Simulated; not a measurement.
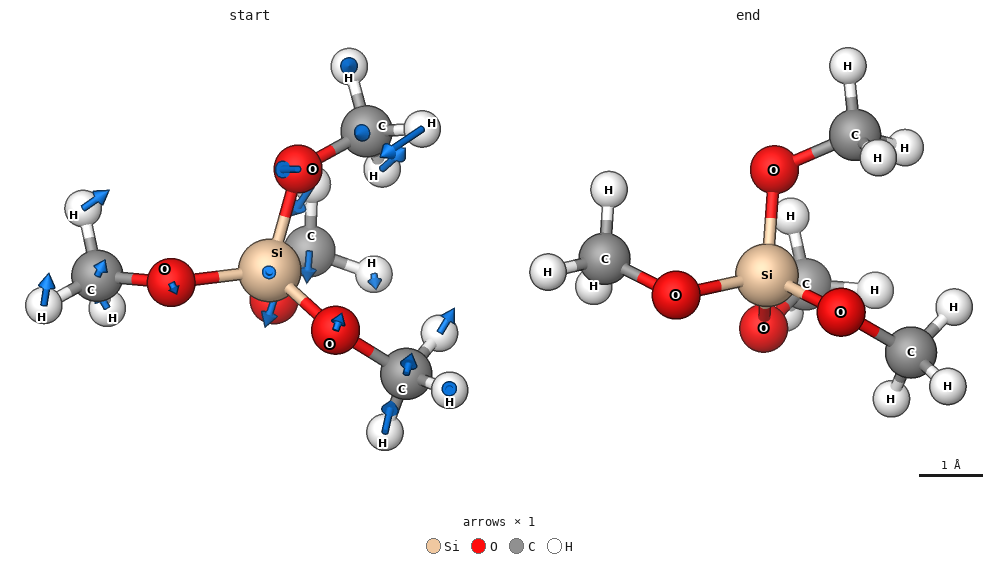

The structure of C4H12O4Si before (left) and after (right) a relaxation, at one scale. The blue arrows give the displacements, at their true length.

A ball-and-stick model, seen from a free direction.

The run prepares the start of a later molecular dynamics calculation, from a guessed geometry.

Level of theory: RKS PBE0/STO-3G.

Input
```yaml
crystal:
  periodic: [false, false, false]
  atoms:
    - { symbol: Si, position_ang: [0.0, 0.0, 0.0] }
    - { symbol: O, position_ang: [0.0, 0.0, 1.68] }
    - { symbol: C, position_ang: [-1.1112, -0.3437, 2.4945] }
    - { symbol: H, position_ang: [-1.814, -0.9775, 1.9143] }
    - { symbol: H, position_ang: [-0.7584, -0.9037, 3.3856] }
    - { symbol: H, position_ang: [-1.6313, 0.5809, 2.8212] }
    - { symbol: O, position_ang: [1.5842, 0.0, -0.5594] }
    - { symbol: C, position_ang: [2.3503, -1.1632, -0.836] }
    - { symbol: H, position_ang: [1.7187, -1.9052, -1.3675] }
    - { symbol: H, position_ang: [3.2179, -0.8926, -1.4733] }
    - { symbol: H, position_ang: [2.7141, -1.6023, 0.1163] }
    - { symbol: O, position_ang: [-0.7913, 1.3709, -0.5594] }
    - { symbol: C, position_ang: [-2.1512, 1.4177, -0.9653] }
    - { symbol: H, position_ang: [-2.7687, 0.8215, -0.2614] }
    - { symbol: H, position_ang: [-2.5023, 2.4707, -0.9639] }
    - { symbol: H, position_ang: [-2.2473, 0.9975, -1.9882] }
    - { symbol: O, position_ang: [-0.7913, -1.3709, -0.5594] }
    - { symbol: C, position_ang: [-1.5365, -2.2685, 0.2501] }
    - { symbol: H, position_ang: [-1.2251, -2.1576, 1.3097] }
    - { symbol: H, position_ang: [-2.6187, -2.04, 0.1571] }
    - { symbol: H, position_ang: [-1.349, -3.3106, -0.083] }
basis:
  gaussian: { orbitals: STO-3G }
hamiltonian:
  xc: pbe0
relax:
  f_tol: 0.02
  max_steps: 40
```

Command:
```bash
dft run input.yaml --threads 1 --pin off --max-ram 2048MiB --backend cpu --events-out ev --progress --plain --runs-dir out
```

Question: What changed between the two?

Answer: H6 moves most after the best rigid fit: 1.08 Å. By element the largest moves are H 1.08 Å, O 0.76 Å, C 0.55 Å, Si 0.27 Å. Among the contacts that change: O12–C13 1.420 → 1.449 Å, Si1–O2 1.680 → 1.707 Å, Si1–O12 1.679 → 1.700 Å, Si1–O7 1.680 → 1.695 Å. Bond angles that change, for instance: Si1–O7–C8 125.0° → 111.2°, Si1–O17–C18 125.0° → 113.3°, O7–Si1–O12 109.5° → 102.6°. Among other motions, groups turn about Si1–O2 by about 65°, O2–C3 by about 55°, Si1–O7 by about 35°. After 17 accepted moves (18 points after the start) the energy has fallen by 32.1 kcal/mol. Largest force component: 2.4 eV/Å at the start, 0.0073 eV/Å at the end. The line search rejected the trial step at point 7 of the run, counted from 0. The run took 2.3 min on 1 thread of Arm Neoverse V2, on a shared host, peak memory 0.19 GiB.

Limits of the set-up: STO-3G is a minimal basis, so the numbers are rough.
